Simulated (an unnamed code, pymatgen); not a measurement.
**An unknown phase: cell and symmetry from its lines**

Radiation: neutrons of λ = 2.52 Å. One phase. Its formula is ZnGe3P4.

The pattern is calculated, not measured: kinematic powder neutron diffraction, constant wavelength, bound coherent scattering lengths of natural elements, Lorentz factor 1/(sin² θ cos θ), nuclear scattering alone (pymatgen; no thermal factor). Listed are lines of intensity 2 or more between 0° and 110°.

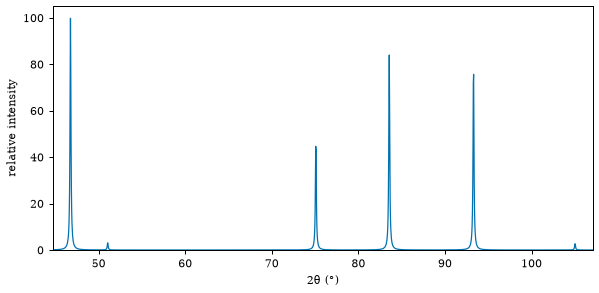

| 2θ (°) | I |
| --- | --- |
| 46.750 | 100.0 |
| 51.048 | 3.0 |
| 75.088 | 47.3 |
| 83.564 | 84.2 |
| 93.295 | 79.6 |
| 105.025 | 2.7 |

**Task.** Index the lines, give the cell and say what the absences tell of the space group.

The lines index on tetragonal axes, where 1/d² = (h² + k²)/a² + l²/c². Least squares over the listed lines gives 1/a² = 0.029237 and 1/c² = 0.010168 Å⁻².

| 2θ (°) | 1/d² obs | hkl | 1/d² calc |
| --- | --- | --- | --- |
| 46.750 | 0.09915 | 112 | 0.09915 |
| 51.048 | 0.11695 | 200 | 0.11695 |
| 75.088 | 0.23390 | 220 | 0.23390 |
| 83.564 | 0.27964 | 204 | 0.27964 |
| 93.295 | 0.33304 | 312 | 0.33304 |
| 105.025 | 0.39659 | 224 | 0.39659 |

Cell: a = 5.8484 Å, c = 9.9170 Å; volume 339.2 Å³.

A caution: the listed lines alone also index on a primitive cell 4 times smaller. The lines that need the cell above are too weak to be listed or lie outside the range, so it follows only from the chemistry or from better data.

In the true cell: All indices obey h+k+l=2n, so the lattice is body-centred (I). The space group sets no further condition on zones or rows. Absences alone leave I4, I-4, I4/m, I422, I4mm, I-4m2, I-42m and I4/mmm; intensities must choose among them. The listed lines don't settle it: they also obey conditions that the true group lacks (for one, 0kl: l=2n; hk0: k=2n; hhl: 2h+l=4n), since the lines that break them are weak, overlapped or out of range. Groups such as I4_1/acd, I4_1cd, I4_1/amd, I4_1md, I-42d, I4cm, I-4c2 and I4/mcm, each with conditions of its own, can't be excluded from this list.

In the model, 2 formula units of ZnGe3P4 fill the cell, 21.2 Å³ a site, density 3.99 g/cm³.

The pattern was computed from this structure, ZnGe3P4, I-42m (no. 121):

```
site  atom       x       y       z
  4d    Ge       0     1/2     1/4
  2b    Ge     1/2     1/2       0
  2a    Zn       0       0       0
  8i     P  0.2518  0.2518  0.1265
```

A made-up structure: cell and coordinates come from a PBE relaxation of a made-up starting structure.

Run times and hardware (ZnGe3P4), all on 4 threads of AMD EPYC 7R13 (Zen 3), shared host:

| program | run | level | atoms | k-mesh | cutoff | wall time |
| --- | --- | --- | --- | --- | --- | --- |
| pymatgen | neutron powder pattern | – | – | – | – | 2.2 s |
| unnamed code | cell relaxation | PBE | 8 | 7×7×7 | 420 eV | 1.8 min |

[Logs are printed without paths, hosts, clocks, repeated set-up lines and the standing remarks that a program may print on its own settings, such as how far it seeks lower states.]

[A formula made up here can match a known compound.]
